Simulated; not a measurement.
# Sb2MoC3: a trial structure relaxed, part 2 of 4

The task: take a trial cell of Sb2MoC3 to zero force and stress, then test the end with a random kick.

DFT PBE, scalar-relativistic, plane waves, PAW.

### Step 4. Spin check on a coarse mesh

File input.yaml:

```yaml
crystal:
  lattice:
    - [5.8197678758, 0.0, 0.0]
    - [-2.9098839379, 5.0400668246, 0.0]
    - [0.0, 0.0, 3.0110137775]
  atoms:
    - { symbol: Sb, position: [0.3333333333, 0.6666666667, 0.0] }
    - { symbol: Sb, position: [0.6666666667, 0.3333333333, 0.0] }
    - { symbol: Mo, position: [0.0, 0.0, 0.0], spin: 1.0 }
    - { symbol: C, position: [0.5, 0.0, 0.5] }
    - { symbol: C, position: [0.5, 0.5, 0.5] }
    - { symbol: C, position: [0.0, 0.5, 0.5] }
basis:
  ecutwfc: 420
kpoints:
  mp_grid: { grid: [3, 3, 6] }
hamiltonian:
  xc: pbe
scf:
  occupations: { method: gaussian, width: 0.1 }
  lower_state_search: "off"
output:
  forces: true
  stress: true
  eigenvalues: true
  populations: true
magnetization:
  spin_polarized: true
```

Command:

```
$ dft run input.yaml --threads 1 --pin off --max-ram 2048MiB --backend cpu --events-out ev --progress --plain --runs-dir out
```

The program printed, shortened:

```text
[...]
SCF converged after 18 iterations
Magnetization: 2.3961 μB (29.1980 up, 26.8020 down)
Absolute magnetization: 3.2528 μB (∫|ρ↑−ρ↓|, with the PAW one-centre terms)
Spin contamination: 0.3221 ħ² per cell (⟨S²⟩ above its minimum at these occupations)
[...]
        0.000000       0.000000       6.600950
  P = ⅓ Tr σ = 3.5652 GPa (35.652 kbar)
--- Band table (eV; the first three rows and the last of 24) ---
[...]
--- Löwdin populations: 6 sites ---
  site symbol       q [e]    m [muB]
     0     Sb     13.6441    -0.0027
     1     Sb     13.6441    -0.0027
     2     Mo     13.6479     2.8078
     3      C      4.9212    -0.1435
     4      C      4.9212    -0.1435
     5      C      4.9212    -0.1435
  spilling = 0.005361 (of n_electrons = 56.000000)
```

It took 10 s on 1 thread of Arm Neoverse V1, shared host; peak memory 0.38 GiB.

Site by site:

```
atom  moment in the atom's sphere (μB)  Löwdin electrons
 Sb1                              0.00             13.64
 Sb2                              0.00             13.64
 Mo3                              2.29             13.65
  C4                             -0.10              4.92
  C5                             -0.10              4.92
  C6                             -0.10              4.92
```

The Löwdin counts miss 0.30 of the 56 electrons, which the atomic orbitals do not span, so they are no charges.

The same cell is solved with trial moments on Mo. The largest site moment that stays is 2.29 μB and the cell's total 2.40 μB. The workflow keeps spin only above 0.25 μB on a site, so spin is kept from here on.

### Step 5. Final relaxation

The end of the coarse run is made exact in the group found at a tolerance of 0.06 Å and reduced to its primitive cell.

File input.yaml:

```yaml
crystal:
  lattice:
    - [5.8197678758, 0.0, 0.0]
    - [-2.9098839379, 5.0400668246, 0.0]
    - [0.0, 0.0, 3.0110137775]
  atoms:
    - { symbol: Sb, position: [0.3333333333, 0.6666666667, 0.0] }
    - { symbol: Sb, position: [0.6666666667, 0.3333333333, 0.0] }
    - { symbol: Mo, position: [0.0, 0.0, 0.0], spin: 2.52 }
    - { symbol: C, position: [0.5, 0.0, 0.5] }
    - { symbol: C, position: [0.5, 0.5, 0.5] }
    - { symbol: C, position: [0.0, 0.5, 0.5] }
basis:
  ecutwfc: 420
kpoints:
  mp_grid: { grid: [6, 6, 12] }
hamiltonian:
  xc: pbe
scf:
  occupations: { method: gaussian, width: 0.1 }
output:
  forces: true
  stress: true
  eigenvalues: true
  populations: true
  write_density: true
  write_potential: true
  elf: true
  volumetric_format: npy
magnetization:
  spin_polarized: true
relax:
  adjacent_minimum: "off"
  f_tol: 0.01
  max_steps: 80
  cell: { stress_tol: 0.05 }
```

Command:

```
$ dft run input.yaml --threads 1 --pin off --max-ram 2048MiB --backend cpu --events-out ev --progress --plain --runs-dir out
```

The program printed:

```text
Warning: RAYON_NUM_THREADS=1 ignored (pool sized by the plan → 1); use --threads N
Engine: dft, aarch64-unknown-linux-gnu
Pseudopotentials: kind: paw
Pseudopotential: Sb, paw, valence charge 15, recommended cutoff 420 eV (normal), Sb.paw
Pseudopotential: Mo, paw, valence charge 14, recommended cutoff 420 eV (normal), Mo.paw
Pseudopotential: C, paw, valence charge 4, recommended cutoff 420 eV (normal), C.paw
Functional definition: PBE
  parameter kappa = 0.804
  parameter beta = 0.06672455060314922
  exchange = pbe_x(kappa = kappa, mu = beta*pi^2/3)
  correlation = pbe_c(beta = beta)
Crystal: 6 atoms, lattice volume = 88.319 Å³
Basis set: ecut = 420 eV, 1691 PW (Γ), exchange–correlation on 80×80×48 points (8 copies of the dense FFT grid, shifted against one another)
Bands: 36, of which v1, the nominal top of the filled ones, is band 28 counted from 1 (27 counted from 0)
Symmetry: 24 space group operations
Space group: P6/mmm (ITA 191), of the structure as read, at distance tolerance 4.5e-5 Å
Magnetic group: BNS 191.233 (UNI 1463), of the structure as read, at distance tolerance 4.5e-5 Å
k-points: 49 of 432
Non-local potential: Sb, projectors of the file, l = 0: 2, l = 1: 2, l = 2: 2, l = 3: 2
Non-local potential: Mo, projectors of the file, l = 0: 3, l = 1: 2, l = 2: 2, l = 3: 1
Non-local potential: C, projectors of the file, l = 0: 2, l = 1: 2, l = 2: 1
PAW form: soft (Blöchl's): semilocal exchange-correlation on the pseudo side does not see the compensation charge
PAW one-centre angular grid: Sb, 590 points (default); XC on 64 Gauss nodes
PAW one-centre angular grid: Mo, 590 points (default); XC on 64 Gauss nodes
PAW one-centre angular grid: C, 110 points (default); XC on 64 Gauss nodes
Initial density: superposition of atomic densities (chi_scale 0.1, normalization cell)
Starting moments: Σ|m| = 2.52 μB on 1 of 6 sites
Initial wavefunctions: pseudopotential atomic-orbital guess
Functional: x = pbe(κ = 0.804, μ = 0.2195149727645171), c = pbe(β = 0.06672455060314922)
SCF iter   1: F=—  HF=-18666.291147 eV  |F-HF|=—  |Δ(HF+E_count)|=         —  Δρ=6.44e-2 (↑6.37e-2 ↓6.44e-2)  dr2=2.94e1  dr2_m=5.66e-2  M=2.108 μB ∫|m|=2.539 μB  β_m=0.30  ethr=3.10e-3  ⟨swp⟩=6.2  Hψ=14000  notcnv=0
Mixer restart at iter 1: flushing history
preconditioner: auto → Kerker (q_TF=auto, 2.529 Å⁻¹)  [metal: Δε(μ)=0.002 eV  Ē_g=8.190 eV  σ=0.100 eV  W_gap=0.01  n_scr=32 (ndim 8)  ℏωp=20.9 eV  f_vac=0.000  D(μ)=4.30/eV (n_scr^D=32)]
spin=Collinear: Kerker preconditioning applied to the charge; magnetization (m = ρ↑ − ρ↓) channel mixes plain (no charge-response kernel on spin).
SCF iter   2: F=—  HF=-18664.126216 eV  |F-HF|=—  |Δ(HF+E_count)|=    2.16e0  Δρ=3.49e-2 (↑3.20e-2 ↓3.49e-2)  dr2=8.04e0  dr2_m=2.99e-2  M=2.058 μB ∫|m|=2.680 μB  β_m=0.45  ethr=3.10e-3  ⟨swp⟩=2.6  Hψ=6347  notcnv=0  defer=147
SCF iter   3: F=—  HF=-18662.876003 eV  |F-HF|=—  |Δ(HF+E_count)|=    1.25e0  Δρ=1.13e-2 (↑1.13e-2 ↓1.02e-2)  dr2=2.04e-1  dr2_m=1.24e-2  M=2.121 μB ∫|m|=2.737 μB  β_m=0.65  ethr=3.10e-3  ⟨swp⟩=2.7  Hψ=5885  notcnv=0  defer=166
SCF iter   4: F=—  HF=-18663.048587 eV  |F-HF|=—  |Δ(HF+E_count)|=         —  Δρ=6.35e-3 (↑6.35e-3 ↓3.53e-3)  dr2=7.32e-2  dr2_m=6.22e-3  M=2.175 μB ∫|m|=2.876 μB  β_m=0.65  ethr=3.65e-4  ⟨swp⟩=2.0  Hψ=7265  notcnv=0  defer=193
Mixer restart at iter 4: flushing history
SCF iter   5: F=—  HF=-18663.070361 eV  |F-HF|=—  |Δ(HF+E_count)|=         —  Δρ=3.31e-3 (↑3.31e-3 ↓2.00e-3)  dr2=1.52e-2  dr2_m=3.48e-3  M=2.181 μB ∫|m|=2.974 μB  β_m=0.65  ethr=1.31e-4  ⟨swp⟩=2.0  Hψ=4175  notcnv=0  defer=193
Mixer restart at iter 5: flushing history
SCF iter   6: F=—  HF=-18663.070525 eV  |F-HF|=—  |Δ(HF+E_count)|=   1.64e-4  Δρ=1.78e-3 (↑1.78e-3 ↓1.24e-3)  dr2=4.15e-3  dr2_m=1.23e-3  M=2.190 μB ∫|m|=3.020 μB  β_m=0.83  ethr=2.71e-5  ⟨swp⟩=1.5  Hψ=3759  notcnv=0  defer=193
SCF iter   7: F=—  HF=-18663.070269 eV  |F-HF|=—  |Δ(HF+E_count)|=   2.56e-4  Δρ=4.63e-4 (↑1.67e-4 ↓4.63e-4)  dr2=6.64e-4  dr2_m=3.31e-5  M=2.201 μB ∫|m|=3.083 μB  β_m=0.91  ethr=7.41e-6  ⟨swp⟩=2.0  Hψ=4897  notcnv=0  defer=189
SCF iter   8: F=—  HF=-18663.070382 eV  |F-HF|=—  |Δ(HF+E_count)|=   1.13e-4  Δρ=2.16e-4 (↑2.16e-4 ↓1.60e-4)  dr2=3.95e-5  dr2_m=1.96e-5  M=2.202 μB ∫|m|=3.090 μB  β_m=0.96  ethr=1.19e-6  ⟨swp⟩=2.0  Hψ=6019  notcnv=0  defer=189
SCF iter   9: F=—  HF=-18663.070429 eV  |F-HF|=—  |Δ(HF+E_count)|=   4.72e-5  Δρ=5.49e-5 (↑5.49e-5 ↓4.22e-5)  dr2=2.24e-6  dr2_m=1.32e-6  M=2.202 μB ∫|m|=3.094 μB  β_m=0.98  ethr=7.06e-8  ⟨swp⟩=2.0  Hψ=6310  notcnv=0  defer=188
SCF iter  10: F=—  HF=-18663.070433 eV  |F-HF|=—  |Δ(HF+E_count)|=   4.27e-6  Δρ=2.20e-5 (↑2.20e-5 ↓1.31e-5)  dr2=5.43e-7  dr2_m=1.74e-7  M=2.203 μB ∫|m|=3.096 μB  β_m=0.98  ethr=4.01e-9  ⟨swp⟩=2.0  Hψ=6080  notcnv=0  defer=188
SCF iter  11: F=—  HF=-18663.070434 eV  |F-HF|=—  |Δ(HF+E_count)|=   2.87e-7  Δρ=5.73e-6 (↑5.73e-6 ↓4.46e-6)  dr2=2.64e-8  dr2_m=1.61e-8  M=2.203 μB ∫|m|=3.097 μB  β_m=0.99  ethr=9.69e-10  ⟨swp⟩=2.0  Hψ=6105  notcnv=0  defer=188
SCF iter  12: F=-18663.070434 eV  HF=-18663.070434 eV  |F-HF|=1.15e-8  |Δ(HF+E_count)|=   1.17e-8  Δρ=1.15e-6 (↑1.15e-6 ↓1.13e-6)  dr2=1.24e-8  dr2_m=8.78e-11  M=2.203 μB ∫|m|=3.097 μB  ethr=4.72e-11  ⟨swp⟩=11.4  Hψ=22935  notcnv=0
the search or the solves at the SCF's close seem to have found levels that the self-consistency loop had missed (the run counts 1). By its estimate they hold under 1e-12 electrons; where the run keeps them, the occupations were computed again with them
SCF 1 converged in 12 iterations: F = -18663.070434 eV  dr2 = 1.24e-8
relax step   1: F+E_penalty+E_count = -18663.07043352 eV  Δ(F+E_penalty+E_count) = +0.000e0 eV  max|allowed force component| = 2.313e-18 eV/Å  Δτ_max = 0.0000 Å  P = +3.687 GPa  Ω = 88.319 Å³  (12 SCF iters, dr2 threshold 1.00e-7 eV, accepted)
[... from here on, the SCF cycles and remarks between the steps are left out ...]
relax step   2: F+E_penalty+E_count = -18663.08171609 eV  Δ(F+E_penalty+E_count) = -1.128e-2 eV  max|allowed force component| = 2.313e-18 eV/Å  Δτ_max = 0.0000 Å  P = -0.068 GPa  Ω = 90.697 Å³  energy of the carried Pulay correction = -3.583e-3 eV  (9 SCF iters, dr2 threshold 6.00e-7 eV, accepted)
relax step   3: F+E_penalty+E_count = -18663.09952182 eV  Δ(F+E_penalty+E_count) = -1.781e-2 eV  max|allowed force component| = 3.469e-18 eV/Å  Δτ_max = 0.0000 Å  P = -0.367 GPa  Ω = 91.120 Å³  energy of the carried Pulay correction = -4.031e-3 eV  (9 SCF iters, dr2 threshold 6.00e-7 eV, accepted)
relax step   4: F+E_penalty+E_count = -18663.10046921 eV  Δ(F+E_penalty+E_count) = -9.474e-4 eV  max|allowed force component| = 1.349e-17 eV/Å  Δτ_max = 0.0000 Å  P = -0.009 GPa  Ω = 90.852 Å³  energy of the carried Pulay correction = -3.641e-3 eV  (7 SCF iters, dr2 threshold 6.00e-7 eV, accepted)
relax step   5: F+E_penalty+E_count = -18663.10452858 eV  Δ(F+E_penalty+E_count) = -4.059e-3 eV  max|allowed force component| = 6.553e-18 eV/Å  Δτ_max = 0.0000 Å  P = +0.036 GPa  Ω = 90.852 Å³  stress off target by 1.02e-1 GPa  SCF on the basis re-selected at this cell (its energy is not comparable with the rows above)  (10 SCF iters)
relax step   6: F+E_penalty+E_count = -18663.10449962 eV  Δ(F+E_penalty+E_count) = +2.895e-5 eV  max|allowed force component| = 6.939e-18 eV/Å  Δτ_max = 0.0000 Å  P = +0.000 GPa  Ω = 90.876 Å³  energy of the carried Pulay correction = -3.716e-5 eV  (5 SCF iters, dr2 threshold 2.59e-8 eV, accepted)
relax step   7: F+E_penalty+E_count = -18663.10453875 eV  Δ(F+E_penalty+E_count) = -3.912e-5 eV  max|allowed force component| = 6.939e-18 eV/Å  Δτ_max = 0.0000 Å  P = +0.001 GPa  Ω = 90.876 Å³  stress off target by 1.52e-3 GPa  SCF on the basis re-selected at this cell (its energy is not comparable with the rows above)  (7 SCF iters)
basis re-selected at this cell: Δ(F+E_penalty+E_count) = -3.912e-5 eV, ΔP = +0.001 GPa vs the last step (what re-selecting the basis moved, of the pressure what is left beyond the Pulay correction that the steps carried, after the strain that the cell walked since its last selection, with what the two solves' SCF thresholds leave and, on support functions, any second-order correction that the steps lacked; it is no measure of the basis error at this ecutwfc). This SCF's stress stands 1.52e-3 GPa from its target on what of the cell is left free (relax.cell.stress_tol is 5.00e-2 GPa) and its largest allowed force component is 6.94e-18 eV/Å (relax.f_tol is 1.00e-2 eV/Å): within both
SCF converged after 7 iterations
Magnetization: 2.2967 μB (29.1484 up, 26.8516 down)
Absolute magnetization: 3.3184 μB (∫|ρ↑−ρ↓|, with the PAW one-centre terms)
Spin contamination: 0.3523 ħ² per cell (⟨S²⟩ above its minimum at these occupations)
Per-site moments (μB) at R_I (Å): [(-0.0031732618933991387, 0.9403261615395264), (-0.0031732618933990463, 0.9403261615395263), (2.32092128581703, 1.260780586950079), (-0.12490840849732099, 0.9403261615395264), (-0.12490840849732121, 0.9403261615395266), (-0.12490840849732106, 0.9403261615395263)]
Free energy (F): -18663.104539 eV
Harris-Foulkes:  -18663.104539 eV  (|F-HF|=7.28e-12)
Internal energy: -18663.093466 eV  (E = F + TS)
E sigma→0 (E₀):  -18663.099002 eV
Entropy (-TS):   -0.011073 eV (-1.846 meV/atom)
Fermi energy:    12.751315 eV
--- Per-component energies (eV) ---
  E_band       = -355.522997
  E_kinetic    = 1106.364573
  E_local      = -4149.103409  (includes V_loc(G=0)·N_el)
  E_nonlocal   = 962.034742
  E_hartree    = 1740.200222
  E_xc         = -598.729729
  E_vxc        = -592.720788  (∫ρ·V_xc dr)
  E_paw        = -12655.271698  (= ΣΔE_a)
  E_vpaw       = -1162.498474  (= ΣTr[D̂ρ^β])
  E_aug_tail   = 0.000042  (compensation charges beyond the density's cutoff)
  E_ewald      = -5068.588207
  E_smearing   = -0.011073  (= −TS)
  E_closure    = 0.000000  (closes the sum)
  Σ components = -18663.104539   (vs F -18663.104539, Δ=0.00e0)
--- Forces (eV/Å), atoms counted from 1 ---
  atom   1  Sb    -0.00000000    -0.00000000     0.00000000
  atom   2  Sb    -0.00000000     0.00000000     0.00000000
  atom   3  Mo     0.00000000     0.00000000     0.00000000
  atom   4  C      0.00000000     0.00000000     0.00000000
  atom   5  C      0.00000000    -0.00000000     0.00000000
  atom   6  C      0.00000000    -0.00000000     0.00000000
  max |Σ_I F_I| component: 6.94e-18 eV/Å
--- Stress (GPa, compression-positive) ---
        0.000406       0.000000       0.000000
        0.000000       0.000406       0.000000
        0.000000       0.000000       0.001522
  P = ⅓ Tr σ = 0.0008 GPa (0.008 kbar)
--- Band table (eV; the first three rows and the last of 98) ---
  k-point 0 ↑: bands = ["-49.0185", "-23.2348", "-23.2348", "-22.8490", "-16.7703", "-16.7473", "-16.6735", "-16.6735", "-16.6394", "-16.6394", "-16.6209", "-16.6209", "-16.5966", "-16.5966", "-2.8876", "1.1284", "1.6506", "1.6506", "7.4017", "7.4017", "9.7550", "10.2334", "11.4562", "11.4562", "11.9685", "12.3272", "12.3272", "12.7329", "12.9359", "12.9359", "12.9747", "12.9747", "13.4947", "17.3490", "17.3490", "17.6235"]
[... 3 lines left out ...]
--- Relaxed structure (5 steps of the walk, 5 accepted, 2 SCFs on fresh bases) ---
  F+E_penalty+E_count = -18663.10453875 eV   max|allowed force component| = 6.939e-18 eV/Å   (the final SCF, on the basis selected at the relaxed cell)
  cell:  # Å, volume = 90.8760 Å³
    - [5.859377598361067, 0.0, 0.0]
    - [-2.9296887991805334, 5.074369850546137, 0.0]
    - [0.0, 0.0, 3.056437786545646]
  atoms:
    - { symbol: Sb, position: [0.3333333333333333, 0.6666666666666667, 0.0] }
    - { symbol: Sb, position: [0.6666666666666667, 0.33333333333333337, 0.0] }
    - { symbol: Mo, position: [1.8729661968111312e-35, -5.303034271399568e-52, 0.0] }
    - { symbol: C, position: [0.5, -3.184365755814409e-36, 0.5] }
    - { symbol: C, position: [0.5, 0.5, 0.5] }
    - { symbol: C, position: [0.0, 0.5, 0.5] }
--- Löwdin populations: 6 sites ---
  site symbol       q [e]    m [muB]
     0     Sb     13.6777     0.0009
     1     Sb     13.6777     0.0009
     2     Mo     13.6306     2.8132
     3      C      4.9060    -0.1798
     4      C      4.9060    -0.1798
     5      C      4.9060    -0.1798
  spilling = 0.005289 (of n_electrons = 56.000000)
```

Wall time 3.1 min (1 thread of Arm Neoverse V1, shared host); peak memory 0.55 GiB.

Step by step:

| step | energy from step 1 (eV/cell) | largest force component (eV/Å) | pressure (GPa) | volume (Å³) |
| --- | --- | --- | --- | --- |
| 1 | 0.0000 | 0.0000 | 3.69 | 88.32 |
| 2 | -0.0113 | 0.0000 | -0.07 | 90.70 |
| 3 | -0.0291 | 0.0000 | -0.37 | 91.12 |
| 4 | -0.0300 | 0.0000 | -0.01 | 90.85 |
| 5 | -0.0341 | 0.0000 | 0.04 | 90.85 |
| 6 | -0.0341 | 0.0000 | 0.00 | 90.88 |
| 7 | -0.0341 | 0.0000 | 0.00 | 90.88 |

Step 1 is the start. Steps 5, 7 each repeat the geometry before them on a plane-wave basis chosen anew, so the energy can jump there without any move.

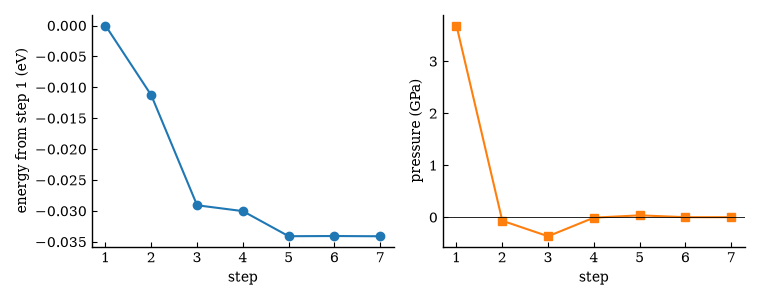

Energy and pressure along the relaxation.

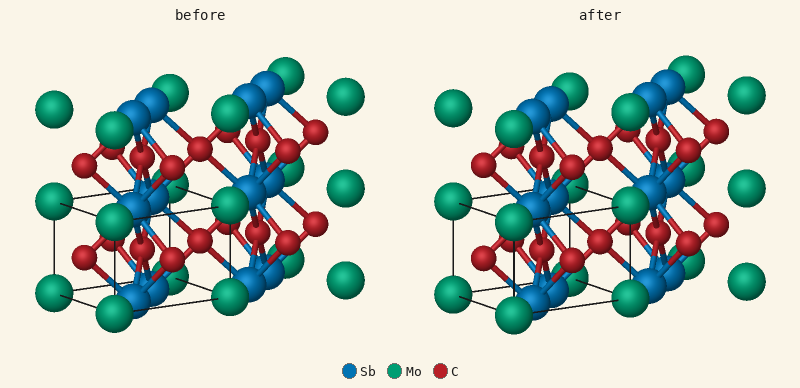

The structure before (left) and after (right) the relaxation, drawn at the same scale. The change is too small to see at this scale.

|  | before | after | change |
| --- | --- | --- | --- |
| a (Å) | 5.820 | 5.859 | +0.7 % |
| b (Å) | 5.820 | 5.859 | +0.7 % |
| c (Å) | 3.011 | 3.056 | +1.5 % |
| volume (Å³/atom) | 14.72 | 15.15 | +2.9 % |
| shortest distance (Å) | 2.256 | 2.280 | +1.1 % |
| space group (0.01 Å) | P6/mmm | P6/mmm | same |

The run keeps the 24 symmetry operations of the start, so it could not have lowered the symmetry.

Site by site:

```
atom  moment in the atom's sphere (μB)  Löwdin electrons
 Sb1                              0.00             13.68
 Sb2                              0.00             13.68
 Mo3                              2.32             13.63
  C4                             -0.12              4.91
  C5                             -0.12              4.91
  C6                             -0.12              4.91
```

The Löwdin counts miss 0.30 of the 56 electrons, which the atomic orbitals do not span, so they are no charges.

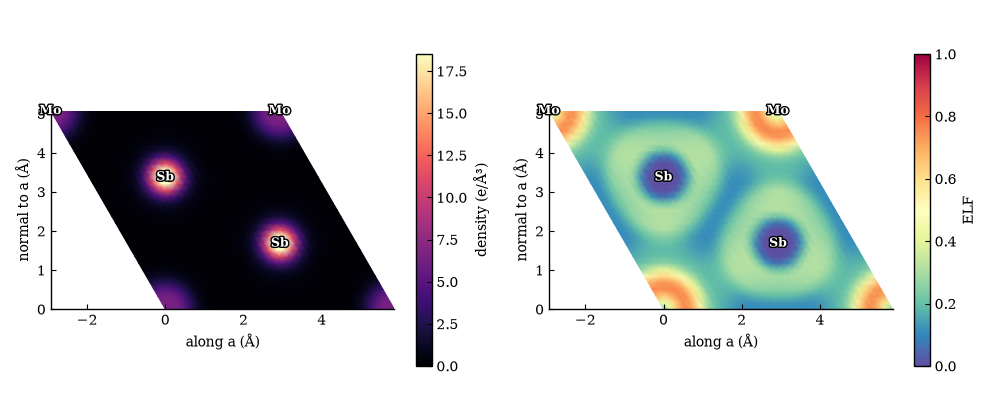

Density (left) and ELF (right) in a lattice plane of the grid's cell (edges 5.86 and 5.86 Å, at 0.000 of the third edge), which holds Sb and Mo. Only atoms in the plane are labelled; the density scale stops at 18.52 e/Å³. Both are smooth fields of the valence electrons: close to the nuclei they are not physical.

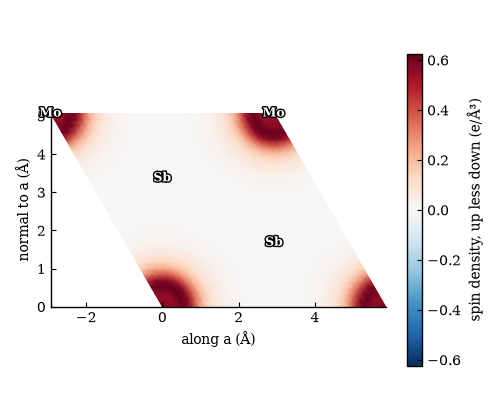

Spin density in a lattice plane of the grid's cell (edges 5.86 and 5.86 Å, at 0.000 of the third edge), which holds Sb and Mo.

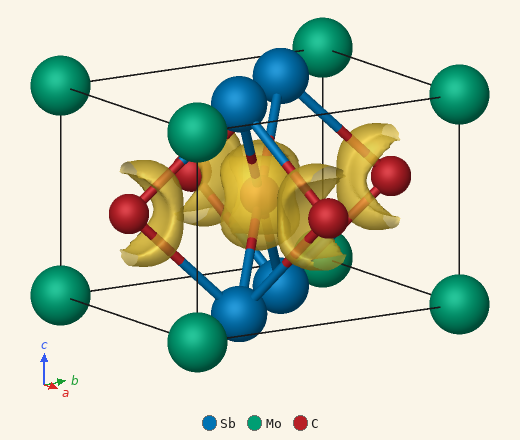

Surface of ELF = 0.78, drawn in one cell.

Outside the cores ELF peaks at 0.84 in the shell around C, 0.6 Å from C.

(Part 2 of 4 ends here.)
